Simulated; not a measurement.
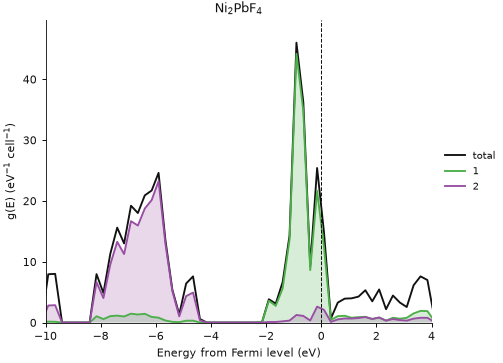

Density of states. Energies are counted from the Fermi level. The partial curves are projected on Löwdin-orthogonalised atomic shells.

System: Ni2PbF4, space group P1, 14 atoms in the cell, a cell with substituted atoms; a = 6.34 Å, b = 6.80 Å, c = 5.73 Å, α = 96.44°, β = 109.43°, γ = 116.01°.

DFT with PBEsol, PAW plane waves, no spin polarisation, 4×3×4 k mesh, 420 eV cutoff, Fermi-Dirac smearing of 0.1 eV.

Assign each number in the legend. The candidates: F, Ni.

Answer. 1 is Ni; 2 is F.

Metal or insulator, and how many states lie at the Fermi level?

Answer. It is a metal. The density of states at the Fermi level isn't well fixed here: it changes fast, and within 0.3 eV it runs from 3.5 to 25 per eV and cell.

The run has no spin polarisation, so a magnetic state may lie lower. The structure was built from a prototype or by substitution, so it need not be a known phase. The atoms aren't at rest in this cell (largest force 0.9 eV/Å), so the relaxed material can differ. Spin-orbit coupling is left out, which matters for Pb.

Time and hardware: the run behind this (14 atoms in its input) took 2.5 min of wall time on 2 threads (processor not recorded). The program was a development build.
